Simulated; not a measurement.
**Geometry relaxation, with input and output: C₂HF₂Si**

System: C₂HF₂Si, multiplicity 2, SMILES [C]#C[SiH](F)F.
Method: HF/STO-3G, UHF.

The geometry comes from this level: PBE0-D4/def2-TZVP. Figures and captions count atoms from 1; the log counts them from 0 in places.

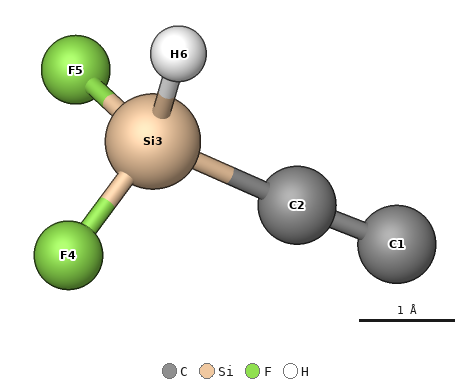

Figure 1. The starting structure (ball-and-stick view, seen at a tilt; atoms are numbered from 1 in the order of the input). Bond lengths as drawn: C–C 1.21 Å, C–Si 1.81 Å, F–Si 1.58 Å and H–Si 1.47 Å.

**Input file**
```yaml
crystal:
  periodic: [false, false, false]
  atoms:
    - symbol: C
      position_ang: [0.858400, -2.085100, 1.052200]
    - symbol: C
      position_ang: [0.445300, -1.082600, 0.512900]
    - symbol: Si
      position_ang: [-0.183000, 0.459200, -0.201300]
    - symbol: F
      position_ang: [-1.479900, 0.138200, -1.044000]
    - symbol: F
      position_ang: [0.904100, 1.043400, -1.187100]
    - symbol: H
      position_ang: [-0.502800, 1.463000, 0.821300]
basis:
  gaussian:
    orbitals: STO-3G
magnetization:
  spin_polarized: true
  initial_magnetization: 1
hamiltonian:
  xc: hf
relax:
  f_tol: 0.002
output: {orbitals: {seedname: orbitals}}
```

Launched with:
```bash
dft run in.yaml --threads 1 --pin off --max-ram 3480MiB --events-out events.jsonl --progress --plain --runs-dir runs
```

**Output**
```
The last accepted step is kept in runs//last_step.txt (removed where the run ends without a failure and the disk answers)
Functional definition: HF
  name "HF"
  exchange = exact_x
  correlation = 0
430 factors; integrals over basis functions are off by at most 7.2e-6 eV
mean field evaluation 1: about -15150.7875 eV, gradient 1.9e1 eV
mean field evaluation 2: about -15150.8188 eV, gradient 1.9e1 eV
mean field evaluation 4: about -15154.7569 eV, gradient 4.8e0 eV
mean field evaluation 8: about -15155.3425 eV, gradient 1.6e0 eV
mean field evaluation 16: about -15155.7020 eV, gradient 9.4e-6 eV
mean field evaluation 32: about -15150.2314 eV, gradient 1.9e1 eV
mean field evaluation 64: about -15150.7028 eV, gradient 1.3e1 eV
mean field evaluation 96: about -15154.3451 eV, gradient 6.0e-1 eV
mean field -15155.70195305 eV, -556.9617738707 hartree, gradient 9.3e-6 eV, S^2 1.300727; 2 other end points of the search recorded, 0 dependent functions left out
the calculation of the forces begins
reference -15155.70195305 eV, -556.9617738707 hartree; 23, 22 occupied and 7, 8 virtual orbitals, 430 factors
relax step   1: F+E_penalty+E_count = -15155.70195305 eV  Δ(F+E_penalty+E_count) = +0.000e0 eV  max|allowed force component| = 2.010e0 eV/Å  Δτ_max = 0.0000 Å  (159 SCF iters, accepted)
these checks for a lower state are left out or cut short: starts, cluster_reference, orbital_swaps, neighbouring_geometries, increment
430 factors; integrals over basis functions are off by at most 9.3e-6 eV
mean field -15155.77054295 eV, -556.9642945032 hartree, gradient 1.5e-5 eV, S^2 1.365309; 0 other end points of the search recorded, 0 dependent functions left out
the calculation of the forces begins
reference -15155.77054295 eV, -556.9642945032 hartree; 23, 22 occupied and 7, 8 virtual orbitals, 430 factors
relax step   2: F+E_penalty+E_count = -15155.77054295 eV  Δ(F+E_penalty+E_count) = -6.859e-2 eV  max|allowed force component| = 7.845e-1 eV/Å  Δτ_max = 0.0616 Å  (32 SCF iters, accepted)
these checks for a lower state are left out or cut short: starts, cluster_reference, orbital_swaps, neighbouring_geometries, increment
430 factors; integrals over basis functions are off by at most 9.1e-6 eV
mean field -15155.78020085 eV, -556.9646494244 hartree, gradient 1.3e-5 eV, S^2 1.385803; 0 other end points of the search recorded, 0 dependent functions left out
the calculation of the forces begins
reference -15155.78020085 eV, -556.9646494244 hartree; 23, 22 occupied and 7, 8 virtual orbitals, 430 factors
relax step   3: F+E_penalty+E_count = -15155.78020085 eV  Δ(F+E_penalty+E_count) = -9.658e-3 eV  max|allowed force component| = 1.632e-1 eV/Å  Δτ_max = 0.0084 Å  (32 SCF iters, accepted)
these checks for a lower state are left out or cut short: starts, cluster_reference, orbital_swaps, neighbouring_geometries, increment
430 factors; integrals over basis functions are off by at most 9.0e-6 eV
mean field evaluation 128: about -15155.7810 eV, gradient 1.3e-5 eV
mean field -15155.78100440 eV, -556.9646789545 hartree, gradient 1.3e-5 eV, S^2 1.385116; 0 other end points of the search recorded, 0 dependent functions left out
the calculation of the forces begins
reference -15155.78100440 eV, -556.9646789545 hartree; 23, 22 occupied and 7, 8 virtual orbitals, 430 factors
relax step   4: F+E_penalty+E_count = -15155.78100440 eV  Δ(F+E_penalty+E_count) = -8.036e-4 eV  max|allowed force component| = 8.466e-2 eV/Å  Δτ_max = 0.0057 Å  (33 SCF iters, accepted)
these checks for a lower state are left out or cut short: starts, cluster_reference, orbital_swaps, neighbouring_geometries, increment
430 factors; integrals over basis functions are off by at most 8.9e-6 eV
mean field -15155.78129633 eV, -556.9646896825 hartree, gradient 1.2e-5 eV, S^2 1.384006; 0 other end points of the search recorded, 0 dependent functions left out
the calculation of the forces begins
reference -15155.78129633 eV, -556.9646896825 hartree; 23, 22 occupied and 7, 8 virtual orbitals, 430 factors
relax step   5: F+E_penalty+E_count = -15155.78129633 eV  Δ(F+E_penalty+E_count) = -2.919e-4 eV  max|allowed force component| = 4.761e-2 eV/Å  Δτ_max = 0.0298 Å  (30 SCF iters, accepted)
these checks for a lower state are left out or cut short: starts, cluster_reference, orbital_swaps, neighbouring_geometries, increment
430 factors; integrals over basis functions are off by at most 9.0e-6 eV
mean field -15155.78166652 eV, -556.9647032869 hartree, gradient 1.3e-5 eV, S^2 1.385078; 0 other end points of the search recorded, 0 dependent functions left out
the calculation of the forces begins
reference -15155.78166652 eV, -556.9647032869 hartree; 23, 22 occupied and 7, 8 virtual orbitals, 430 factors
relax step   6: F+E_penalty+E_count = -15155.78166652 eV  Δ(F+E_penalty+E_count) = -3.702e-4 eV  max|allowed force component| = 7.012e-3 eV/Å  Δτ_max = 0.0134 Å  (32 SCF iters, accepted)
these checks for a lower state are left out or cut short: starts, cluster_reference, orbital_swaps, neighbouring_geometries, increment
430 factors; integrals over basis functions are off by at most 8.9e-6 eV
mean field -15155.78167103 eV, -556.9647034526 hartree, gradient 1.3e-5 eV, S^2 1.384581; 0 other end points of the search recorded, 0 dependent functions left out
the calculation of the forces begins
reference -15155.78167103 eV, -556.9647034526 hartree; 23, 22 occupied and 7, 8 virtual orbitals, 430 factors
relax step   7: F+E_penalty+E_count = -15155.78167103 eV  Δ(F+E_penalty+E_count) = -4.509e-6 eV  max|allowed force component| = 7.138e-3 eV/Å  Δτ_max = 0.0009 Å  (33 SCF iters, accepted)
these checks for a lower state are left out or cut short: starts, cluster_reference, orbital_swaps, neighbouring_geometries, increment
430 factors; integrals over basis functions are off by at most 8.9e-6 eV
mean field -15155.78167261 eV, -556.9647035108 hartree, gradient 1.3e-5 eV, S^2 1.385027; 0 other end points of the search recorded, 0 dependent functions left out
the calculation of the forces begins
reference -15155.78167261 eV, -556.9647035108 hartree; 23, 22 occupied and 7, 8 virtual orbitals, 430 factors
relax step   8: F+E_penalty+E_count = -15155.78167261 eV  Δ(F+E_penalty+E_count) = -1.583e-6 eV  max|allowed force component| = 4.659e-4 eV/Å  Δτ_max = 0.0002 Å  (32 SCF iters, accepted)
430 factors; integrals over basis functions are off by at most 8.9e-6 eV
mean field evaluation 160: about -15155.7815 eV, gradient 1.4e-1 eV
mean field evaluation 192: about -15155.7817 eV, gradient 1.3e-5 eV
mean field evaluation 224: about -15154.1343 eV, gradient 1.9e0 eV
mean field evaluation 256: about -15154.3806 eV, gradient 7.4e-1 eV
mean field evaluation 288: about -15153.6953 eV, gradient 1.0e1 eV
```

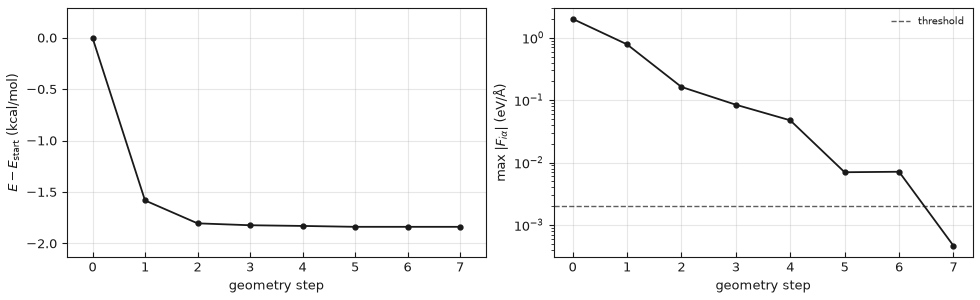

Figure 2. Progress of the relaxation, step by step (the first geometry is step 0 here and step 1 in the log).

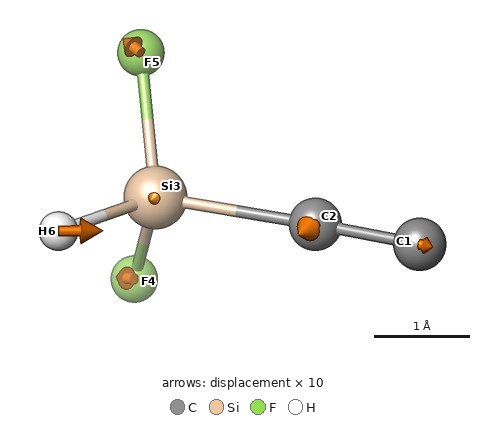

Figure 3. The starting structure with the displacements as orange arrows, magnified 10 times (ball-and-stick view, seen at a tilt). The two geometries are laid on each other by the best rigid fit. The atom that moves furthest after the best rigid fit is H6 (0.048 Å). By element the largest moves are H 0.048 Å, C 0.039 Å, F 0.031 Å, Si 0.010 Å. Among the contacts that change: Si3–H6 1.468 → 1.423 Å, Si3–F4 1.580 → 1.606 Å, C1–C2 1.211 → 1.230 Å. Among the angles that change: C1–C2–Si3 176.8° → 179.4°, C2–Si3–H6 112.5° → 110.5°. Over 7 geometry steps the energy falls by 1.84 kcal/mol. The largest force component goes from 2 to 0.00047 eV/Å. (Atoms are counted from 1 in the order of the input.)

```
mean field -15155.78167261 eV, -556.9647035108 hartree, gradient 1.3e-5 eV, S^2 1.385027; 4 other end points of the search recorded, 0 dependent functions left out
the calculation of the forces begins
reference -15155.78167261 eV, -556.9647035108 hartree; 23, 22 occupied and 7, 8 virtual orbitals, 430 factors
Total energy: -15155.78167261 eV, -556.9647035108 hartree
Atom 0 at     0.863796    -2.098130     1.060178 Å, force    -0.000176     0.000423    -0.000221 eV/Å
Atom 1 at     0.440164    -1.063750     0.546338 Å, force     0.000189    -0.000408     0.000466 eV/Å
Atom 2 at    -0.184207     0.463692    -0.192626 Å, force     0.000032    -0.000127    -0.000309 eV/Å
Atom 3 at    -1.494327     0.153001    -1.067142 Å, force    -0.000172     0.000028    -0.000070 eV/Å
Atom 4 at     0.902602     1.063170    -1.211053 Å, force     0.000094     0.000127    -0.000075 eV/Å
Atom 5 at    -0.485928     1.418116     0.818305 Å, force     0.000032    -0.000042     0.000209 eV/Å
Dipole moment:     0.011830     0.007610     0.245163 e Å
```

**Trajectory as extended XYZ (Å, eV, eV/Å), 8 frames, from step=1 to step=8**
```
6
Properties=species:S:1:pos:R:3:forces:R:3 step=1 energy=-15155.70195
C     0.8584   -2.0851    1.0522    0.5192  -1.2689   0.6220
C     0.4453   -1.0826    0.5129   -0.5554   1.3900  -0.4597
Si   -0.1830    0.4592   -0.2013   -0.0837   0.5291   2.0098
F    -1.4799    0.1382   -1.0440   -0.8707  -0.1504  -0.6596
F     0.9041    1.0434   -1.1871    0.6795   0.4388  -0.7547
H    -0.5028    1.4630    0.8213    0.3111  -0.9386  -0.7578
6
Properties=species:S:1:pos:R:3:forces:R:3 step=2 energy=-15155.77054
C     0.8590   -2.0831    1.0739    0.1120  -0.2766   0.1169
C     0.4411   -1.0695    0.5257   -0.1221   0.3036  -0.1134
Si   -0.1849    0.4632   -0.2065    0.1190  -0.1938   0.7845
F    -1.4950    0.1548   -1.0558   -0.4207  -0.0707  -0.3746
F     0.9031    1.0653   -1.1997    0.3212   0.2113  -0.4203
H    -0.4812    1.4055    0.8164   -0.0095   0.0261   0.0069
6
Properties=species:S:1:pos:R:3:forces:R:3 step=3 energy=-15155.78020
C     0.8616   -2.0900    1.0746    0.0000  -0.0042  -0.0255
C     0.4414   -1.0696    0.5304   -0.0106   0.0326   0.0285
Si   -0.1844    0.4630   -0.2001    0.0452  -0.0939   0.1632
F    -1.5002    0.1552   -1.0623   -0.0466   0.0032  -0.0964
F     0.9060    1.0689   -1.2068    0.0226   0.0295  -0.1006
H    -0.4823    1.4086    0.8182   -0.0106   0.0328   0.0309
6
Properties=species:S:1:pos:R:3:forces:R:3 step=4 energy=-15155.78100
C     0.8620   -2.0912    1.0739    0.0039  -0.0131  -0.0177
C     0.4415   -1.0693    0.5334   -0.0051   0.0181   0.0284
Si   -0.1839    0.4620   -0.1972    0.0211  -0.0426   0.0847
F    -1.4966    0.1575   -1.0661   -0.0569  -0.0134  -0.0597
F     0.9014    1.0681   -1.2100    0.0450   0.0253  -0.0659
H    -0.4824    1.4090    0.8199   -0.0079   0.0256   0.0303
6
Properties=species:S:1:pos:R:3:forces:R:3 step=5 energy=-15155.78130
C     0.8648   -2.1029    1.0466    0.0051  -0.0093   0.0259
C     0.4387   -1.0583    0.5565    0.0002  -0.0050  -0.0285
Si   -0.1847    0.4652   -0.1905    0.0028   0.0002   0.0476
F    -1.4930    0.1477   -1.0639   -0.0189  -0.0001  -0.0253
F     0.9055    1.0585   -1.2079    0.0115   0.0114  -0.0271
H    -0.4892    1.4259    0.8132   -0.0006   0.0028   0.0074
6
Properties=species:S:1:pos:R:3:forces:R:3 step=6 energy=-15155.78167
C     0.8639   -2.0985    1.0593   -0.0007   0.0019   0.0005
C     0.4401   -1.0634    0.5471   -0.0013   0.0032  -0.0027
Si   -0.1843    0.4641   -0.1924    0.0026  -0.0065   0.0040
F    -1.4940    0.1525   -1.0673   -0.0007   0.0024   0.0026
F     0.9026    1.0626   -1.2113   -0.0008   0.0024   0.0026
H    -0.4862    1.4188    0.8186    0.0009  -0.0033  -0.0070
6
Properties=species:S:1:pos:R:3:forces:R:3 step=7 energy=-15155.78167
C     0.8638   -2.0982    1.0601    0.0024  -0.0057   0.0032
C     0.4402   -1.0637    0.5466   -0.0015   0.0034  -0.0035
Si   -0.1841    0.4635   -0.1926   -0.0027   0.0071  -0.0018
F    -1.4944    0.1531   -1.0671    0.0017  -0.0015   0.0007
F     0.9026    1.0633   -1.2110   -0.0002  -0.0022   0.0007
H    -0.4859    1.4181    0.8181    0.0004  -0.0011   0.0007
6
Properties=species:S:1:pos:R:3:forces:R:3 step=8 energy=-15155.78167
C     0.8638   -2.0981    1.0602   -0.0002   0.0004  -0.0002
C     0.4402   -1.0637    0.5463    0.0002  -0.0004   0.0005
Si   -0.1842    0.4637   -0.1926    0.0000  -0.0001  -0.0003
F    -1.4943    0.1530   -1.0671   -0.0002   0.0000  -0.0001
F     0.9026    1.0632   -1.2111    0.0001   0.0001  -0.0001
H    -0.4859    1.4181    0.8183    0.0000   0.0000   0.0002
```

**Results in brief**

| quantity | value |
| --- | --- |
| outcome | converged |
| total energy | −556.964704 hartree |
| basis functions | 30 |
| largest force | 0.001 eV/Å |
| ⟨S²⟩ | 1.385 |
| SCF solution under orbital rotations | stable |
| HOMO (either spin) | −9.61 eV |
| LUMO (either spin) | 5.59 eV |
| dipole moment | 1.18 D |
| hardware | 1 thread of Arm Neoverse V1, 24 GiB of memory available, shared host |
| wall time | 7.2 s |
| peak memory | 0.1 GiB |

**Notes**

⟨S²⟩ is 1.39 against 0.75 for a pure state: the solution is spin-contaminated.
